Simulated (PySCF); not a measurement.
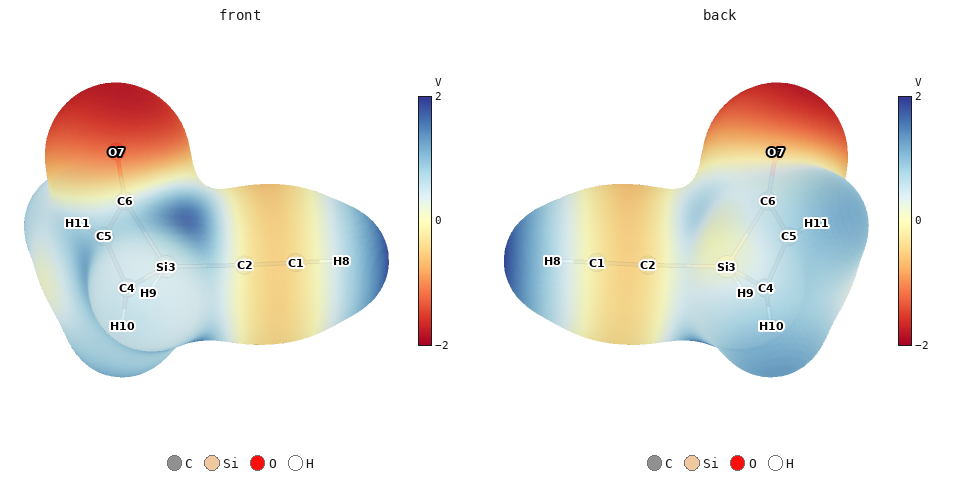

Figure 1: C5H4OSi. The molecular electrostatic potential painted on the density surface at 0.002 e/bohr³, seen from the front and from behind; the colour scale runs from red (negative) to blue (positive).

Geometry: GFN2-xTB.

Theory: CAM-B3LYP/def2-SVPD, SCF density, gas phase in PySCF 2.14.0.

```xyz
11

C     2.9619    0.3247   -0.5796
C     1.8982    0.1451   -0.0467
Si    0.2524   -0.0761    0.7541
C    -0.9749   -1.1618   -0.2220
C    -1.8236   -0.1751   -0.5590
C    -1.2138    1.0197    0.0626
O    -1.5746    2.1683    0.0818
H     3.8941    0.4768   -1.0437
H     0.3947   -0.3061    2.1890
H    -1.0736   -2.2023   -0.4879
H    -2.7356   -0.2106   -1.1345
```

Describe the electrostatic potential map.

The most negative region (about −1.8 V) lies over O7, the most positive (about +1.8 V) over H8. O7 is a likely acceptor of a hydrogen bond.

The TDDFT CAM-B3LYP/def2-SVPD run behind this (11 atoms in its input) took 60 s of wall time on one thread of Arm Neoverse N1, with a peak memory of 0.76 GiB. The host was shared, so the time is rough.
